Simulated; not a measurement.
**ZnMo: a trial structure relaxed**

Aim: relax ZnMo from this start, NaTl (B32) type (Fd-3m, No. 227), and see where it ends.

Computed with an electronic-structure code (DFT PBE, scalar-relativistic, plane waves, PAW, unless a step's input says otherwise).

## Step 1: The system as given

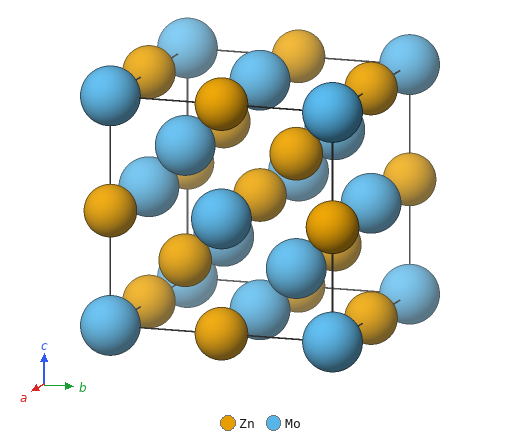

Start, viewed slightly off an axis; zinc amber, molybdenum blue. Atoms on the faces are drawn again on the opposite ones. The cell drawn here is the conventional one.

Structure file:

```cif
data_structure
_symmetry_space_group_name_H-M 'Fd-3m:1'
_symmetry_Int_Tables_number 227
_cell_length_a 6.2800
_cell_length_b 6.2800
_cell_length_c 6.2800
_cell_angle_alpha 90.000
_cell_angle_beta 90.000
_cell_angle_gamma 90.000
_cell_volume 247.67
loop_
_atom_site_label
_atom_site_type_symbol
_atom_site_symmetry_multiplicity
_atom_site_Wyckoff_symbol
_atom_site_fract_x
_atom_site_fract_y
_atom_site_fract_z
_atom_site_occupancy
Zn1 Zn 8 a 0.50000 0.00000 0.50000 1
Mo1 Mo 8 b 0.00000 0.00000 0.50000 1
```

## Step 2: Probe: one point at the start

The input, input.yaml:

```yaml
crystal:
  lattice:
    - [0.0, 3.139996575, 3.139996575]
    - [3.139996575, 0.0, 3.139996575]
    - [3.139996575, 3.139996575, 0.0]
  atoms:
    - { symbol: Zn, position: [0.5, 0.5, 0.5] }
    - { symbol: Zn, position: [0.75, 0.75, 0.75] }
    - { symbol: Mo, position: [0.0, 0.0, 0.0] }
    - { symbol: Mo, position: [0.25, 0.25, 0.25] }
basis:
  ecutwfc: 420
kpoints:
  mp_grid: { grid: [6, 6, 6] }
hamiltonian:
  xc: pbe
scf:
  occupations: { method: gaussian, width: 0.1 }
  lower_state_search: "off"
output:
  forces: true
  stress: true
  eigenvalues: true
```

The run is started by

```console
$ dft run input.yaml --threads 1 --pin off --max-ram 2560MiB --backend cpu --events-out ev --progress --plain --runs-dir out
```

The log of the run (excerpt; [...] marks lines left out):

```text
[...]
SCF converged after 6 iterations
Free energy (F): -16549.099243 eV
[...]
E sigma→0 (E₀):  -16549.097404 eV
Entropy (-TS):   -0.003677 eV (-0.919 meV/atom)
Fermi energy:    15.553484 eV
[...]
--- Forces (eV/Å), atoms counted from 1 ---
  atom   1  Zn     0.00000000    -0.00000000     0.00000000
  atom   2  Zn     0.00000000     0.00000000     0.00000000
  atom   3  Mo    -0.00000000    -0.00000000     0.00000000
  atom   4  Mo     0.00000000     0.00000000    -0.00000000
[...]
--- Stress (GPa, compression-positive) ---
       -3.709549      -0.000000      -0.000000
       -0.000000      -3.709549      -0.000000
        0.000000      -0.000000      -3.709549
  P = ⅓ Tr σ = -3.7095 GPa (-37.095 kbar)
--- Band table (eV; the first three rows and the last of 16) ---
[...]
```

It took 1.6 s on 1 thread of Arm Neoverse V2, shared host; peak memory 0.33 GiB.

Read-out: pressure -3.7 GPa, largest force 0.00 eV/Å, gap on this mesh none (metal). The gap decides the next run's mesh: 12×12×12 points.

## Step 3: Full relaxation

Edit input.yaml of step 2 so:

```diff
@@ -13,3 +13,3 @@
 kpoints:
-  mp_grid: { grid: [6, 6, 6] }
+  mp_grid: { grid: [12, 12, 12] }
 hamiltonian:
@@ -18,3 +18,2 @@
   occupations: { method: gaussian, width: 0.1 }
-  lower_state_search: "off"
 output:
@@ -23 +22,10 @@
   eigenvalues: true
+  write_density: true
+  write_potential: true
+  elf: true
+  volumetric_format: npy
+relax:
+  adjacent_minimum: "off"
+  f_tol: 0.01
+  max_steps: 80
+  cell: { stress_tol: 0.05 }
```

The run is started by

```console
$ dft run input.yaml --threads 1 --pin off --max-ram 2560MiB --backend cpu --events-out ev --progress --plain --runs-dir out
```

The log of the run:

```text
Warning: RAYON_NUM_THREADS=1 ignored (pool sized by the plan → 1); use --threads N
Engine: dft, aarch64-unknown-linux-gnu
Pseudopotentials: kind: paw
Pseudopotential: Zn, paw, valence charge 12, recommended cutoff 420 eV (normal), Zn.paw
Pseudopotential: Mo, paw, valence charge 14, recommended cutoff 420 eV (normal), Mo.paw
Functional definition: PBE
  parameter kappa = 0.804
  parameter beta = 0.06672455060314922
  exchange = pbe_x(kappa = kappa, mu = beta*pi^2/3)
  correlation = pbe_c(beta = beta)
Crystal: 4 atoms, lattice volume = 61.918 Å³
Basis set: ecut = 420 eV, 1243 PW (Γ), exchange–correlation on 60×60×60 points (8 copies of the dense FFT grid, shifted against one another)
Bands: 32, of which v1, the nominal top of the filled ones, is band 26 counted from 1 (25 counted from 0)
Symmetry: 48 space group operations
Space group: Fd-3m (ITA 227), of the structure as read, at distance tolerance 4.0e-5 Å
k-points: 72 of 1728
Non-local potential: Zn, projectors of the file, l = 0: 2, l = 1: 2, l = 2: 3, l = 3: 1
Non-local potential: Mo, projectors of the file, l = 0: 3, l = 1: 2, l = 2: 2, l = 3: 1
PAW form: soft (Blöchl's): semilocal exchange-correlation on the pseudo side does not see the compensation charge
PAW one-centre angular grid: Zn, 590 points (default); XC on 64 Gauss nodes
PAW one-centre angular grid: Mo, 590 points (default); XC on 64 Gauss nodes
Initial density: superposition of atomic densities (neutral atoms: chi_scale 0, normalization atom), corrected by the library's trained network
Initial wavefunctions: pseudopotential atomic-orbital guess
Functional: x = pbe(κ = 0.804, μ = 0.2195149727645171), c = pbe(β = 0.06672455060314922)
SCF iter   1: F=—  HF=-16549.100970 eV  |F-HF|=—  |Δ(HF+E_count)|=         —  Δρ=6.81e-3  dr2=4.46e-2  ethr=1.77e-3  ⟨swp⟩=5.4  Hψ=8818  notcnv=0  defer=4
preconditioner: auto → Kerker (q_TF=auto, 2.650 Å⁻¹)  [metal: Δε(μ)=0.011 eV  Ē_g=7.446 eV  σ=0.100 eV  W_gap=0.06  n_scr=14 (ndim 8)  ℏωp=28.3 eV  f_vac=0.000  D(μ)=1.85/eV (n_scr^D=14)]
SCF iter   2: F=—  HF=-16549.095209 eV  |F-HF|=—  |Δ(HF+E_count)|=   5.76e-3  Δρ=3.93e-3  dr2=1.44e-2  ethr=8.58e-5  ⟨swp⟩=1.0  Hψ=2880  notcnv=0  defer=4
SCF iter   3: F=—  HF=-16549.092687 eV  |F-HF|=—  |Δ(HF+E_count)|=   2.52e-3  Δρ=1.80e-3  dr2=2.04e-3  ethr=2.77e-5  ⟨swp⟩=2.0  Hψ=3505  notcnv=0  defer=5
SCF iter   4: F=—  HF=-16549.091766 eV  |F-HF|=—  |Δ(HF+E_count)|=   9.21e-4  Δρ=5.31e-4  dr2=1.25e-4  ethr=3.92e-6  ⟨swp⟩=2.0  Hψ=3480  notcnv=0  defer=4
SCF iter   5: F=—  HF=-16549.091744 eV  |F-HF|=—  |Δ(HF+E_count)|=   2.26e-5  Δρ=1.12e-4  dr2=5.14e-6  ethr=2.41e-7  ⟨swp⟩=2.2  Hψ=3935  notcnv=0  defer=4
SCF iter   6: F=—  HF=-16549.091745 eV  |F-HF|=—  |Δ(HF+E_count)|=   1.06e-6  Δρ=1.62e-5  dr2=1.24e-7  ethr=9.89e-9  ⟨swp⟩=2.1  Hψ=3108  notcnv=0  defer=4
SCF iter   7: F=-16549.091745 eV  HF=-16549.091745 eV  |F-HF|=9.09e-10  |Δ(HF+E_count)|=   6.38e-8  Δρ=5.51e-6  dr2=1.04e-8  ethr=1.92e-10  ⟨swp⟩=11.1  Hψ=14989  notcnv=0
SCF 1 converged in 7 iterations: F = -16549.091745 eV  dr2 = 1.04e-8
relax step   1: F+E_penalty+E_count = -16549.09174469 eV  Δ(F+E_penalty+E_count) = +0.000e0 eV  max|allowed force component| = 7.951e-18 eV/Å  Δτ_max = 0.0000 Å  P = -3.622 GPa  Ω = 61.918 Å³  (7 SCF iters, dr2 threshold 1.00e-7 eV, accepted)
Crystal: 4 atoms, lattice volume = 59.338 Å³
Basis set: ecut = 420 eV, 1211 PW (Γ), exchange–correlation on 60×60×60 points (8 copies of the dense FFT grid, shifted against one another)
Initial density: handed on by an earlier stage of this run
Initial wavefunctions: those handed on with the density
iter 1 solved again at ethr=7.63e-6 eV; its pass at ethr=3.10e-3 eV (dr2=3.97e-3 eV) is discarded
SCF iter   1: F=—  HF=-16549.096521 eV  |F-HF|=—  |Δ(HF+E_count)|=         —  Δρ=3.61e-3  dr2=4.05e-3  ethr=7.63e-6  ⟨swp⟩=1.2  Hψ=10979  notcnv=0
preconditioner: auto → Kerker (q_TF=auto, 2.669 Å⁻¹)  [metal: Δε(μ)=0.012 eV  Ē_g=7.530 eV  σ=0.100 eV  W_gap=0.07  n_scr=14 (ndim 8)  ℏωp=28.9 eV  f_vac=0.000  D(μ)=1.89/eV (n_scr^D=14)]
SCF iter   2: F=—  HF=-16549.095983 eV  |F-HF|=—  |Δ(HF+E_count)|=   5.38e-4  Δρ=1.36e-3  dr2=5.90e-4  ethr=7.63e-6  ⟨swp⟩=2.0  Hψ=3048  notcnv=0
SCF iter   3: F=—  HF=-16549.095867 eV  |F-HF|=—  |Δ(HF+E_count)|=   1.16e-4  Δρ=8.99e-4  dr2=3.04e-4  ethr=1.13e-6  ⟨swp⟩=2.0  Hψ=3090  notcnv=0
SCF iter   4: F=—  HF=-16549.095809 eV  |F-HF|=—  |Δ(HF+E_count)|=   5.86e-5  Δρ=2.04e-4  dr2=9.76e-6  ethr=5.85e-7  ⟨swp⟩=2.0  Hψ=3037  notcnv=0
SCF iter   5: F=—  HF=-16549.095820 eV  |F-HF|=—  |Δ(HF+E_count)|=   1.13e-5  Δρ=3.39e-5  dr2=4.63e-7  ethr=1.88e-8  ⟨swp⟩=2.2  Hψ=3546  notcnv=0
SCF iter   6: F=-16549.095820 eV  HF=-16549.095820 eV  |F-HF|=3.29e-9  |Δ(HF+E_count)|=   2.22e-7  Δρ=4.76e-6  dr2=8.95e-9  ethr=7.69e-10  ⟨swp⟩=8.3  Hψ=14703  notcnv=0
SCF 2 converged in 6 iterations: F = -16549.095820 eV  dr2 = 8.95e-9
relax step   2: F+E_penalty+E_count = -16549.09582030 eV  Δ(F+E_penalty+E_count) = -4.076e-3 eV  max|allowed force component| = 2.833e-17 eV/Å  Δτ_max = 0.0000 Å  P = +3.573 GPa  Ω = 59.338 Å³  energy of the carried Pulay correction = +1.416e-3 eV  (6 SCF iters, dr2 threshold 4.00e-7 eV, accepted)
Crystal: 4 atoms, lattice volume = 60.592 Å³
iter 1 solved again at ethr=2.12e-6 eV; its pass at ethr=3.10e-3 eV (dr2=1.10e-3 eV) is discarded
SCF iter   1: F=—  HF=-16549.108492 eV  |F-HF|=—  |Δ(HF+E_count)|=         —  Δρ=1.81e-3  dr2=1.06e-3  ethr=2.12e-6  ⟨swp⟩=1.1  Hψ=10835  notcnv=0
preconditioner: auto → Kerker (q_TF=auto, 2.660 Å⁻¹)  [metal: Δε(μ)=0.008 eV  Ē_g=7.462 eV  σ=0.100 eV  W_gap=0.04  n_scr=14 (ndim 8)  ℏωp=28.6 eV  f_vac=0.000  D(μ)=1.90/eV (n_scr^D=14)]
SCF iter   2: F=—  HF=-16549.108344 eV  |F-HF|=—  |Δ(HF+E_count)|=   1.47e-4  Δρ=6.64e-4  dr2=1.45e-4  ethr=2.04e-6  ⟨swp⟩=2.0  Hψ=3040  notcnv=0
SCF iter   3: F=—  HF=-16549.108312 eV  |F-HF|=—  |Δ(HF+E_count)|=   3.28e-5  Δρ=4.49e-4  dr2=7.92e-5  ethr=2.79e-7  ⟨swp⟩=2.0  Hψ=3084  notcnv=0
SCF iter   4: F=—  HF=-16549.108297 eV  |F-HF|=—  |Δ(HF+E_count)|=   1.42e-5  Δρ=1.06e-4  dr2=2.78e-6  ethr=1.52e-7  ⟨swp⟩=2.0  Hψ=3033  notcnv=0
iter 5 did not close the SCF: its close was put off for the readings that it lacked (scf_convergence_deferred on its scf_iter line)
SCF iter   5: F=-16549.108300 eV  HF=-16549.108300 eV  |F-HF|=2.56e-8  |Δ(HF+E_count)|=   2.98e-6  Δρ=1.72e-5  dr2=9.74e-8  ethr=5.34e-9  ⟨swp⟩=2.0  Hψ=3526  notcnv=0
SCF iter   6: F=-16549.108300 eV  HF=-16549.108300 eV  |F-HF|=2.22e-9  |Δ(HF+E_count)|=   6.18e-8  Δρ=2.42e-6  dr2=3.42e-9  ethr=1.87e-10  ⟨swp⟩=5.6  Hψ=14097  notcnv=0
SCF 3 converged in 6 iterations: F = -16549.108300 eV  dr2 = 3.42e-9
relax step   3: F+E_penalty+E_count = -16549.10830047 eV  Δ(F+E_penalty+E_count) = -1.248e-2 eV  max|allowed force component| = 4.293e-17 eV/Å  Δτ_max = 0.0000 Å  P = -0.135 GPa  Ω = 60.592 Å³  energy of the carried Pulay correction = +7.205e-4 eV  (6 SCF iters, dr2 threshold 4.00e-7 eV, accepted)
Crystal: 4 atoms, lattice volume = 60.544 Å³
iter 1 solved again at ethr=1.95e-9 eV; its pass at ethr=3.10e-3 eV (dr2=1.01e-6 eV) is discarded
SCF iter   1: F=—  HF=-16549.108348 eV  |F-HF|=—  |Δ(HF+E_count)|=         —  Δρ=6.74e-5  dr2=1.46e-6  ethr=1.95e-9  ⟨swp⟩=2.9  Hψ=11472  notcnv=0
preconditioner: auto → Kerker (q_TF=auto, 2.660 Å⁻¹)  [metal: Δε(μ)=0.007 eV  Ē_g=7.449 eV  σ=0.100 eV  W_gap=0.04  n_scr=14 (ndim 8)  ℏωp=28.6 eV  f_vac=0.000  D(μ)=1.90/eV (n_scr^D=14)]
SCF iter   2: F=—  HF=-16549.108347 eV  |F-HF|=—  |Δ(HF+E_count)|=   5.18e-7  Δρ=2.38e-5  dr2=1.81e-7  ethr=1.95e-9  ⟨swp⟩=2.0  Hψ=3093  notcnv=0
SCF iter   3: F=—  HF=-16549.108347 eV  |F-HF|=—  |Δ(HF+E_count)|=   4.55e-8  Δρ=1.65e-5  dr2=1.04e-7  ethr=3.49e-10  ⟨swp⟩=2.0  Hψ=3158  notcnv=0
iter 4 did not close the SCF: its close was put off for the readings that it lacked (scf_convergence_deferred on its scf_iter line)
SCF iter   4: F=-16549.108347 eV  HF=-16549.108347 eV  |F-HF|=2.64e-9  |Δ(HF+E_count)|=   1.61e-8  Δρ=3.77e-6  dr2=3.40e-9  ethr=1.99e-10  ⟨swp⟩=2.0  Hψ=3028  notcnv=0
iter 5 did not close the SCF: its close was put off for the readings that it lacked (scf_convergence_deferred on its scf_iter line)
SCF iter   5: F=-16549.108347 eV  HF=-16549.108347 eV  |F-HF|=4.00e-11  |Δ(HF+E_count)|=   3.46e-9  Δρ=5.77e-7  dr2=1.05e-10  ethr=6.54e-12  ⟨swp⟩=2.0  Hψ=3512  notcnv=0
SCF iter   6: F=-16549.108347 eV  HF=-16549.108347 eV  |F-HF|=3.64e-12  |Δ(HF+E_count)|=  8.37e-11  Δρ=9.23e-8  dr2=4.90e-12  ethr=1.00e-12  ⟨swp⟩=4.4  Hψ=10647  notcnv=0
SCF 4 converged in 6 iterations: F = -16549.108347 eV  dr2 = 4.90e-12
relax step   4: F+E_penalty+E_count = -16549.10834702 eV  Δ(F+E_penalty+E_count) = -4.655e-5 eV  max|allowed force component| = 3.159e-17 eV/Å  Δτ_max = 0.0000 Å  P = -0.001 GPa  Ω = 60.544 Å³  energy of the carried Pulay correction = +7.469e-4 eV  (6 SCF iters, accepted)
Initial wavefunctions: pseudopotential atomic-orbital guess (no wavefunctions were taken with the density)
iter 1 solved again at ethr=4.51e-8 eV; its pass at ethr=3.10e-3 eV (dr2=2.34e-5 eV) is discarded
SCF iter   1: F=—  HF=-16549.107609 eV  |F-HF|=—  |Δ(HF+E_count)|=         —  Δρ=4.60e-5  dr2=2.74e-7  ethr=4.51e-8  ⟨swp⟩=3.1  Hψ=14642  notcnv=0
preconditioner: auto → Kerker (q_TF=auto, 2.660 Å⁻¹)  [metal: Δε(μ)=0.007 eV  Ē_g=7.450 eV  σ=0.100 eV  W_gap=0.04  n_scr=14 (ndim 8)  ℏωp=28.6 eV  f_vac=0.000  D(μ)=1.90/eV (n_scr^D=14)]
SCF iter   2: F=—  HF=-16549.107609 eV  |F-HF|=—  |Δ(HF+E_count)|=   5.37e-7  Δρ=5.31e-5  dr2=8.29e-7  ethr=5.27e-10  ⟨swp⟩=2.1  Hψ=3945  notcnv=0
SCF iter   3: F=—  HF=-16549.107609 eV  |F-HF|=—  |Δ(HF+E_count)|=   1.93e-8  Δρ=1.61e-5  dr2=8.02e-8  ethr=5.27e-10  ⟨swp⟩=2.0  Hψ=3270  notcnv=0
SCF iter   4: F=—  HF=-16549.107609 eV  |F-HF|=—  |Δ(HF+E_count)|=   6.27e-8  Δρ=2.17e-6  dr2=2.20e-9  ethr=1.54e-10  ⟨swp⟩=2.0  Hψ=3163  notcnv=0
SCF iter   5: F=—  HF=-16549.107609 eV  |F-HF|=—  |Δ(HF+E_count)|=   6.07e-9  Δρ=3.65e-7  dr2=4.21e-11  ethr=4.23e-12  ⟨swp⟩=2.0  Hψ=3597  notcnv=0
SCF iter   6: F=-16549.107609 eV  HF=-16549.107609 eV  |F-HF|=3.64e-12  |Δ(HF+E_count)|=  4.73e-11  Δρ=5.53e-8  dr2=2.60e-12  ethr=1.00e-12  ⟨swp⟩=5.7  Hψ=10411  notcnv=0
SCF 5 converged in 6 iterations: F = -16549.107609 eV  dr2 = 2.60e-12
relax step   5: F+E_penalty+E_count = -16549.10760860 eV  Δ(F+E_penalty+E_count) = +7.384e-4 eV  max|allowed force component| = 2.848e-17 eV/Å  Δτ_max = 0.0000 Å  P = +0.001 GPa  Ω = 60.544 Å³  stress off target by 1.04e-3 GPa  SCF on the basis re-selected at this cell (its energy is not comparable with the rows above)  (6 SCF iters)
basis re-selected at this cell: Δ(F+E_penalty+E_count) = +7.384e-4 eV, ΔP = +0.002 GPa vs the last step (what re-selecting the basis moved, of the pressure what is left beyond the Pulay correction that the steps carried, after the strain that the cell walked since its last selection, with what the two solves' SCF thresholds leave and, on support functions, any second-order correction that the steps lacked; it is no measure of the basis error at this ecutwfc). This SCF's stress stands 1.04e-3 GPa from its target on what of the cell is left free (relax.cell.stress_tol is 5.00e-2 GPa) and its largest allowed force component is 2.85e-17 eV/Å (relax.f_tol is 1.00e-2 eV/Å): within both
SCF converged after 6 iterations
Free energy (F): -16549.107609 eV
Harris-Foulkes:  -16549.107609 eV  (|F-HF|=3.64e-12)
Internal energy: -16549.098091 eV  (E = F + TS)
E sigma→0 (E₀):  -16549.102850 eV
Entropy (-TS):   -0.009517 eV (-2.379 meV/atom)
Fermi energy:    15.945211 eV
--- Per-component energies (eV) ---
  E_band       = -4.635530
  E_kinetic    = 1145.133148
  E_local      = -4593.607193  (includes V_loc(G=0)·N_el)
  E_nonlocal   = 1508.692822
  E_hartree    = 1784.575536
  E_xc         = -642.556767
  E_vxc        = -563.518111  (∫ρ·V_xc dr)
  E_paw        = -10051.925684  (= ΣΔE_a)
  E_vpaw       = -1070.486665  (= ΣTr[D̂ρ^β])
  E_aug_tail   = -0.000630  (compensation charges beyond the density's cutoff)
  E_ewald      = -5699.409323
  E_smearing   = -0.009517  (= −TS)
  E_closure    = 0.000000  (closes the sum)
  Σ components = -16549.107609   (vs F -16549.107609, Δ=0.00e0)
--- Forces (eV/Å), atoms counted from 1 ---
  atom   1  Zn     0.00000000    -0.00000000    -0.00000000
  atom   2  Zn    -0.00000000     0.00000000     0.00000000
  atom   3  Mo     0.00000000     0.00000000    -0.00000000
  atom   4  Mo     0.00000000    -0.00000000     0.00000000
  max |Σ_I F_I| component: 2.60e-17 eV/Å
--- Stress (GPa, compression-positive) ---
        0.001035       0.000000       0.000000
        0.000000       0.001035       0.000000
        0.000000       0.000000       0.001035
  P = ⅓ Tr σ = 0.0010 GPa (0.010 kbar)
--- Band table (eV; the first three rows and the last of 72) ---
  k-point 0: bands = ["-44.5480", "-44.2930", "-18.8036", "-18.8036", "-18.8036", "-18.2801", "-18.2801", "-18.2801", "7.2132", "8.5687", "8.5687", "8.8562", "8.8562", "8.8562", "9.1284", "9.1284", "9.1284", "9.4256", "9.4256", "13.8412", "13.8412", "13.8412", "14.3539", "14.3539", "15.6071", "15.6071", "15.6071", "18.7883", "18.7883", "19.9775", "21.2304", "21.2304"]
  k-point 1: bands = ["-44.5448", "-44.2963", "-18.8081", "-18.8081", "-18.8034", "-18.2810", "-18.2754", "-18.2754", "7.3080", "8.5875", "8.5875", "8.8395", "8.8507", "8.8507", "9.1313", "9.1313", "9.1381", "9.4245", "9.4245", "13.6701", "13.6701", "13.8146", "14.5547", "14.5547", "15.3090", "15.5746", "15.5746", "18.7695", "18.7695", "19.8631", "21.3221", "21.3221"]
  k-point 2: bands = ["-44.5355", "-44.3057", "-18.8202", "-18.8202", "-18.8030", "-18.2835", "-18.2631", "-18.2631", "7.5826", "8.6394", "8.6394", "8.8014", "8.8368", "8.8368", "9.1400", "9.1400", "9.1656", "9.4191", "9.4191", "13.4184", "13.4184", "13.6639", "14.6749", "14.8211", "14.8211", "15.5666", "15.5666", "18.7090", "18.7090", "19.8641", "21.5794", "21.5794"]
  k-point 71: bands = ["-44.4211", "-44.4211", "-18.9288", "-18.9288", "-18.5452", "-18.5452", "-18.1561", "-18.1561", "8.6889", "8.6889", "8.7270", "8.7270", "8.9614", "8.9614", "9.1448", "9.1448", "9.4377", "9.4377", "10.7842", "10.7842", "13.4769", "13.4769", "14.6528", "14.6528", "15.1373", "15.1373", "17.3106", "17.3106", "17.8110", "17.8110", "18.2367", "18.2367"]
--- Relaxed structure (4 steps of the walk, 4 accepted, 1 SCFs on fresh bases) ---
  F+E_penalty+E_count = -16549.10760860 eV   max|allowed force component| = 2.848e-17 eV/Å   (the final SCF, on the basis selected at the relaxed cell)
  cell:  # Å, volume = 60.5442 Å³
    - [-4.076297630065453e-34, 3.1165983307283223, 3.1165983307283223]
    - [3.1165983307283223, -4.07629762256749e-34, 3.1165983307283223]
    - [3.1165983307283223, 3.1165983307283223, 2.547686016447795e-34]
  atoms:
    - { symbol: Zn, position: [0.5, 0.5, 0.5] }
    - { symbol: Zn, position: [0.75, 0.75, 0.75] }
    - { symbol: Mo, position: [-1.116769518377099e-33, 6.3767892771958365e-34, 1.2229884019035276e-33] }
    - { symbol: Mo, position: [0.25, 0.25, 0.25] }
```

It took 39 s on 1 thread of Arm Neoverse V2, shared host; peak memory 0.42 GiB.

Relaxation path:

| step | energy from step 1 (eV/cell) | largest force component (eV/Å) | pressure (GPa) | volume (Å³) |
| --- | --- | --- | --- | --- |
| 1 | 0.0000 | 0.0000 | -3.62 | 61.92 |
| 2 | -0.0041 | 0.0000 | 3.57 | 59.34 |
| 3 | -0.0166 | 0.0000 | -0.13 | 60.59 |
| 4 | -0.0166 | 0.0000 | 0.00 | 60.54 |
| 5 | -0.0159 | 0.0000 | 0.00 | 60.54 |

Step 1 is the start. Step 5 repeats the geometry before it on a plane-wave basis chosen anew for that cell, so its energy need not be comparable with the rows above.

Lengths and angles in the start's conventional setting:

|  | before | after | change |
| --- | --- | --- | --- |
| a (Å) | 6.280 | 6.233 | -0.7 % |
| b (Å) | 6.280 | 6.233 | -0.7 % |
| c (Å) | 6.280 | 6.233 | -0.7 % |
| volume (Å³/atom) | 15.48 | 15.14 | -2.2 % |
| shortest distance (Å) | 2.719 | 2.699 | -0.7 % |
| space group (0.01 Å) | Fd-3m | Fd-3m | same |

Forces and stress were held to the start's 48 operations: a distortion of lower symmetry was not tested.

The maps below are laid out on this run's own conventional cell (a, b, c = 6.233, 6.233, 6.233 Å).

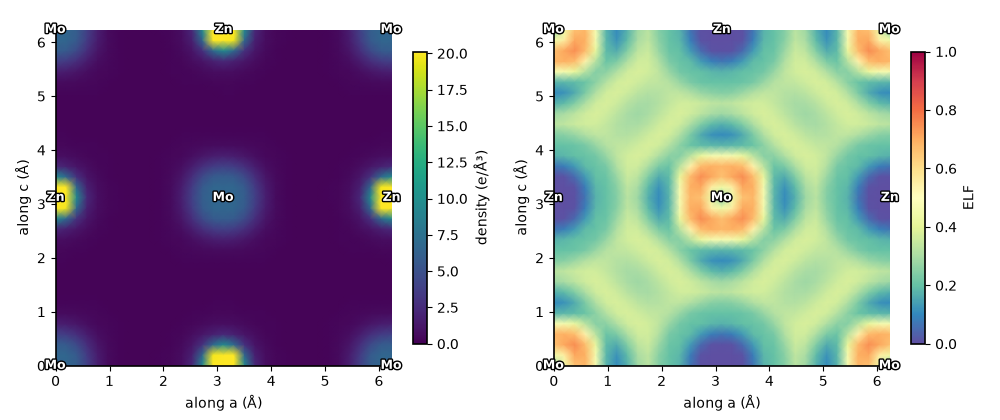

Density (left) and ELF (right) in a lattice plane of the grid's cell (edges 6.23 and 6.23 Å, at 0.000 of the third edge), which holds Zn and Mo. Only atoms in the plane are labelled; the density scale stops at 20.12 e/Å³. Both are smooth fields of the valence electrons: close to the nuclei they are not physical.

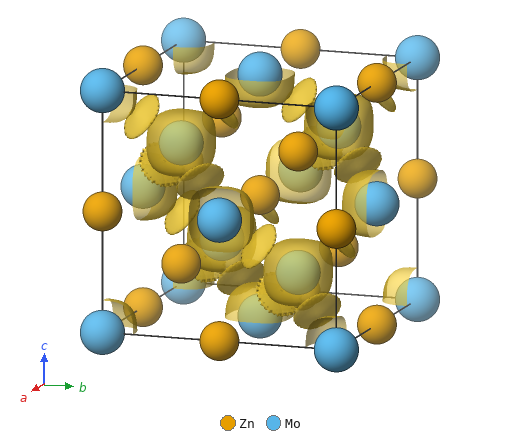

Surface of ELF = 0.40, drawn in one cell.

The highest ELF values outside the cores: 0.46 on the Mo–Mo line, 1.3 Å from Mo.

[end of part 1 of 2]
